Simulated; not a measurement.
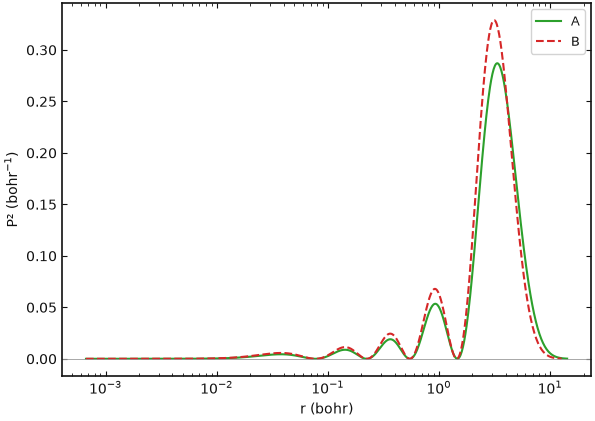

Atomic rhenium (Re) was computed in two configurations: [Xe] 4f14 5d3 6s2 6p2; [Xe] 4f14 5d4 6s2 6p1. Theory: scalar-relativistic Kohn-Sham, PBE, spin-unpolarised, spherical densities, finite nucleus (computed with the in-house radial solver).

The plot shows P² of the 6p orbital in both runs (large components where relativistic).

Q: Which curve belongs to which run?

Answer: A is [Xe] 4f14 5d4 6s2 6p1 (⟨r⟩ = 4.21 bohr, eigenvalue −2.40 eV); B is [Xe] 4f14 5d3 6s2 6p2 (⟨r⟩ = 3.82 bohr, eigenvalue −3.34 eV). The orbital is smaller where the other electrons screen the nucleus less.

Time and hardware: two timed runs behind this needed 0.22 s of wall time each, on one thread of Arm Neoverse N1. The hosts were shared with other jobs, which can slow a run.
